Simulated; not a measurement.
# How methods differ on GeSiH3ClO (SMILES [SiH3][O][Ge][Cl])

GeSiH3ClO: 7 atoms, total charge 0, spin state singlet. As SMILES, `[SiH3][O][Ge][Cl]`. The shape is that of a PBE0-D4/def2-TZVP optimisation. This is one conformer, not always the lowest.

Each level gives the electronic atomisation energy (eV). The values are calculated. Electronic energies at fixed atoms, without zero-point motion or spin-orbit coupling.

| level | kind | program | value (eV) | CPU time (all runs) |
| --- | --- | --- | --- | --- |
| HF/cc-pVDZ | Hartree–Fock | unnamed code | 15.93 | 5.9 s |
| SVWN5/cc-pVDZ | LDA | unnamed code | 25.98 | 9.9 s |
| BLYP/cc-pVDZ | GGA | unnamed code | 22.35 | 16 s |
| r2SCAN/cc-pVDZ | meta-GGA | unnamed code | 22.73 | 39 s |
| BHLYP/cc-pVDZ | global hybrid | unnamed code | 21.60 | 18 s |
| wB97M-V/cc-pVDZ | range-separated hybrid | unnamed code | 22.92 | 2.1 min |
| PBE-QIDH/cc-pVDZ | double hybrid | unnamed code | 21.83 | 19 s |
| MP2/cc-pVDZ | perturbation theory | unnamed code | 21.32 | 7.2 s |
| CCSD/cc-pVDZ | coupled cluster or CI | unnamed code | 20.65 | 25 s |

All-electron rows without a relativistic Hamiltonian named are non-relativistic. Correlated wave functions underbind in double-zeta sets. The values span 15.93 to 25.98 eV. In the correlated wave-function rows the outer d shell of Ge is correlated, in sets not made for it. Times are those of the runs behind each value, whatever else they computed, on shared processors: orders of magnitude only.

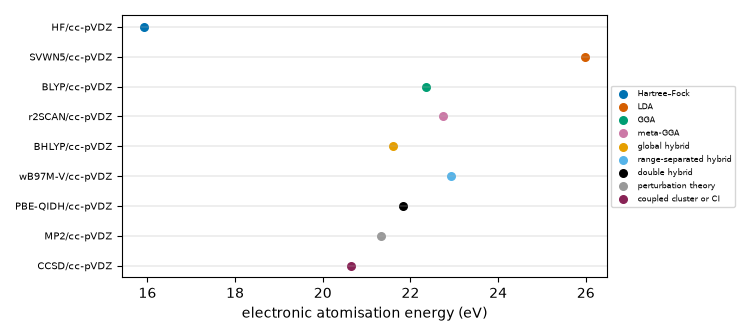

The values of the table, level by level.

Hardware for the timed runs behind this: one thread of Arm Neoverse V1. The hosts were shared with other jobs. The program was a development build.
